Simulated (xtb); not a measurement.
# GFN2-xTB run of doublet [PF6]2−

Aim: the solvation energy at fixed shape (GBSA, ether) of doublet [PF6]2− at GFN2-xTB, from 2 runs. 

The calculation is run with xtb 6.7.1 later snapshot.

2 further runs of the same task are left out: 1 that didn't finish, 1 set aside as unsound or not needed.

## 1. The system as given

[PF6]2− has 7 atoms, charge -2, and is taken as a doublet. As SMILES of the parent species, `F[P-](F)(F)(F)(F)F`. The shape is that of a GFN2-xTB optimisation. That shape belongs to the parent species and isn't relaxed for this state.

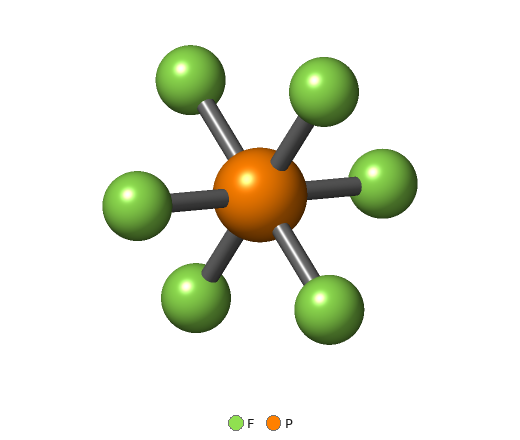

Viewed from a chosen angle; fluorine green, phosphorus orange.

## 2. Energy and forces at GFN2-xTB

The input, geo.gen:

```
7 C
 F P
   1  1     -0.15060000     -0.97621000      1.29487000
   2  2     -0.00003000     -0.00014000     -0.00017000
   3  1     -1.61924000      0.01962000     -0.17435000
   4  1      0.08843000     -1.30391000     -0.97095000
   5  1      1.61943000     -0.01915000      0.17290000
   6  1     -0.08838000      1.30388000      0.97329000
   7  1      0.15039000      0.97591000     -1.29559000
```

Command:

```bash
$ xtb -c -2 --uhf 1 --gfn2 --grad -- geo.gen > out.txt
```

Output (excerpt; [...] marks lines left out):

```text
* xtb version 6.7.1
[...]
          :  # basis functions                  34          :
[...]
          :  # electrons                        49          :
[...]
          :  Hamiltonian                  GFN2-xTB          :
[...]
          :  net charge                         -2          :
          :  unpaired electrons                  1          :
[...]
   *** convergence criteria satisfied after 9 iterations ***
[...]
         ::                     SUMMARY                     ::
         :::::::::::::::::::::::::::::::::::::::::::::::::::::
         :: total energy             -31.123124652646 Eh    ::
         :: gradient norm              0.549693716612 Eh/a0 ::
         :: HOMO-LUMO gap              4.592079381096 eV    ::
         ::.................................................::
         :: SCC energy               -31.156881588799 Eh    ::
         :: -> isotropic ES            0.586087604952 Eh    ::
         :: -> anisotropic ES         -0.038239389467 Eh    ::
         :: -> anisotropic XC         -0.024312689726 Eh    ::
         :: -> dispersion             -0.005024631732 Eh    ::
         :: repulsion energy           0.033756936153 Eh    ::
         :: add. restraining           0.000000000000 Eh    ::
         :: total charge              -2.000000000000 e     ::
         :::::::::::::::::::::::::::::::::::::::::::::::::::::
[...]
        25        1.0000            0.4725613              12.8590 (HOMO)
        26                          0.6413171              17.4511 (LUMO)
[...]
     #   Z          covCN         q      C6AA      α(0)
     1   9          0.740    -0.402    13.557     4.349
     2  15          4.440     0.416   143.078    21.487
     3   9          0.740    -0.402    13.559     4.349
     4   9          0.740    -0.401    13.542     4.346
     5   9          0.740    -0.403    13.561     4.349
     6   9          0.740    -0.404    13.578     4.352
     7   9          0.740    -0.403    13.564     4.350
[...]
     #   Z sym  total        # sym  WBO       # sym  WBO       # sym  WBO
 ---------------------------------------------------------------------------
     1   9      0.990 --     2      0.869
     2  15      5.214 --     4      0.871     1      0.869     3      0.869
                             5      0.869     7      0.869     6      0.867
     3   9      0.989 --     2      0.869
     4   9      0.991 --     2      0.871
     5   9      0.989 --     2      0.869
     6   9      0.987 --     2      0.867
     7   9      0.989 --     2      0.869
 ---------------------------------------------------------------------------
[...]
molecular dipole:
                 x           y           z       tot (Debye)
 q only:       -0.000      -0.008      -0.004
   full:       -0.000      -0.013      -0.007       0.037
molecular quadrupole (traceless):
[...]
          | TOTAL ENERGY              -31.123124652646 Eh   |
          | GRADIENT NORM               0.549693716612 Eh/α |
          | HOMO-LUMO GAP               4.592079381096 eV   |
           -------------------------------------------------
[...]
```

Standard error:

```text
normal termination of xtb
```

Wall time 0.022 s (1 thread of Arm Neoverse V2, shared host).

## 3. Energy and forces at GFN2-xTB (GBSA ether)

The input, .CHRG:

```
-2
```

The input, .UHF:

```
1
```

geo.gen is that of step 2.

Command:

```bash
$ xtb geo.gen --gbsa ether --grad > out.txt
```

Output (excerpt; [...] marks lines left out):

```text
* xtb version 6.7.1
[...]
      * Solvation model:               GBSA
        Solvent                        ether
[...]
        Solvent mass                       7.4120E+01 g/mol
[...]
          :  # basis functions                  34          :
[...]
          :  # electrons                        49          :
[...]
          :  Hamiltonian                  GFN2-xTB          :
[...]
          :  net charge                         -2          :
          :  unpaired electrons                  1          :
[...]
   *** convergence criteria satisfied after 9 iterations ***
[...]
         ::                     SUMMARY                     ::
         :::::::::::::::::::::::::::::::::::::::::::::::::::::
         :: total energy             -31.420179305613 Eh    ::
         :: w/o Gsasa/hb/shift       -31.422952791880 Eh    ::
         :: gradient norm              0.535592569203 Eh/a0 ::
         :: HOMO-LUMO gap              4.587064263030 eV    ::
         ::.................................................::
         :: SCC energy               -31.453936241766 Eh    ::
         :: -> isotropic ES            0.581780780679 Eh    ::
         :: -> anisotropic ES         -0.037971609981 Eh    ::
         :: -> anisotropic XC         -0.024636833819 Eh    ::
         :: -> dispersion             -0.005007635554 Eh    ::
         :: -> Gsolv                  -0.297199241885 Eh    ::
         ::    -> Gelec               -0.299972728152 Eh    ::
         ::    -> Gsasa               -0.000961195497 Eh    ::
         ::    -> Ghb                  0.000000000000 Eh    ::
         ::    -> Gshift               0.003734681763 Eh    ::
[...]
        25        1.0000            0.1688791               4.5954 (HOMO)
        26                          0.3374506               9.1825 (LUMO)
[...]
molecular dipole:
                 x           y           z       tot (Debye)
 q only:       -0.000      -0.009      -0.005
   full:       -0.000      -0.014      -0.007       0.039
molecular quadrupole (traceless):
[...]
          | TOTAL ENERGY              -31.420179305613 Eh   |
          | GRADIENT NORM               0.535592569203 Eh/α |
          | HOMO-LUMO GAP               4.587064263030 eV   |
           -------------------------------------------------
[...]
```

Standard error:

```text
normal termination of xtb
```

It took 0.021 s on 1 thread of Arm Neoverse V2, shared host.

## 4. What came out

At GFN2-xTB:

| quantity | value |
| --- | --- |
| gas phase: total energy | -31.12312 Eh |
| gas phase: HOMO energy (partly filled) | 12.86 eV |
| gas phase: LUMO energy | 17.45 eV |
| gas phase: dispersion energy | -13.19 kJ/mol |
| gas phase: largest force on an atom | 11.659 eV/Å |
| gas phase: mean polarisability (D4 model) | 47.6 bohr³ |
| GBSA, ether: total energy | -31.42018 Eh |
| GBSA, ether: HOMO energy (partly filled) | 4.60 eV |
| GBSA, ether: LUMO energy | 9.18 eV |
| GBSA, ether: dispersion energy | -13.15 kJ/mol |
| GBSA, ether: solvent term in the energy | -780.3 kJ/mol |
| GBSA, ether: largest force on an atom | 11.368 eV/Å |
| GBSA, ether: mean polarisability (D4 model) | 47.6 bohr³ |
| energy change from gas to solvent at fixed shape | -8.083 eV |

What this shows: The solvent model (GBSA, ether) lowers the energy by 8.08 eV (−186 kcal/mol) at the same shape. Mulliken charges (gas phase) run from -0.40 on F6 to +0.42 on P2. The HOMO (gas phase) lies at positive energy, 12.86 eV: the electron is unbound at this level or held by a compact basis; values depend on the basis. Mulliken charges (GBSA, ether) run from -0.39 on F6 to +0.35 on P2. The HOMO (GBSA, ether) lies at positive energy, 4.60 eV: the electron is unbound at this level or held by a compact basis; values depend on the basis.
